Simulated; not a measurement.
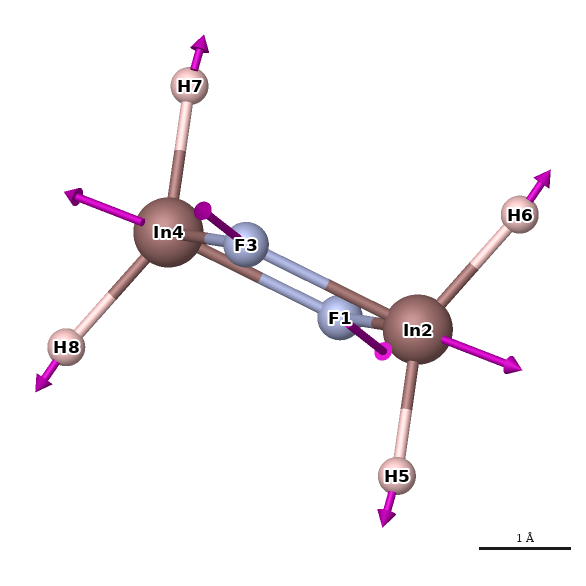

Arrows show the forces on the atoms, 3 Å of arrow for 1 eV/Å; forces under a tenth of the largest aren't drawn. Level of theory: PBE-D4/def2-TZVPP.

List the force components in the frame of the picture (x right, y up, z towards the viewer), in eV/Å.

| atom | Fx | Fy | Fz |
| --- | --- | --- | --- |
| F1 | 0.15 | −0.12 | −0.35 |
| In2 | 0.29 | −0.11 | 0.17 |
| F3 | −0.15 | 0.12 | 0.35 |
| In4 | −0.29 | 0.11 | −0.17 |
| H5 | −0.04 | −0.13 | 0.03 |
| H6 | 0.08 | 0.11 | 0.00 |
| H7 | 0.04 | 0.13 | −0.03 |
| H8 | −0.08 | −0.11 | 0.00 |

Time and hardware: the PBE-D4/def2-TZVPP single point behind this (8 atoms in its input) needed 1.6 s of wall time on 4 threads of Intel Xeon Platinum 8488C. The host was shared, so the time is rough. The program was a development build.
